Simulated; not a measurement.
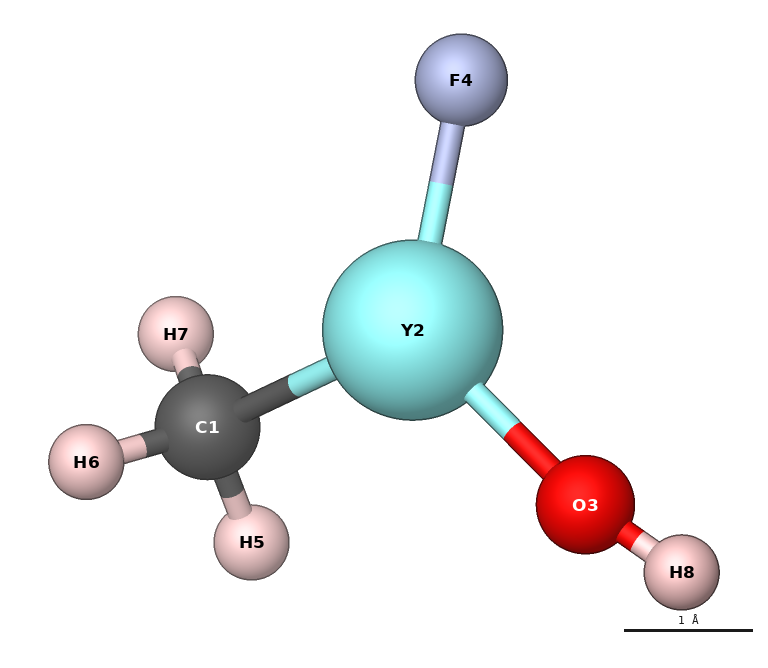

Simulated data, not a measurement (program: the program).

The view is orthographic, and the bar gives the scale. The species is neutral and a spin singlet. Geometry: relaxed with PBE0-D4/def2-TZVP with one coordinate held away from its value at the minimum.

Reconstruct the coordinates (Å) as seen: x to the right, y up, z towards the viewer, origin at the mean of the atomic positions.

```xyz
8
CH4FOY
C   -1.18  -0.16  -0.83
Y    0.43   0.60   0.72
O    1.79  -0.77   1.26
F    0.82   2.57   0.69
H   -0.84  -1.07  -1.35
H   -2.14  -0.44  -0.36
H   -1.43   0.57  -1.61
H    2.55  -1.31   1.49
```

The run behind this (8 atoms in its input) needed 12 s on 4 threads (processor not recorded). The program was a development build.
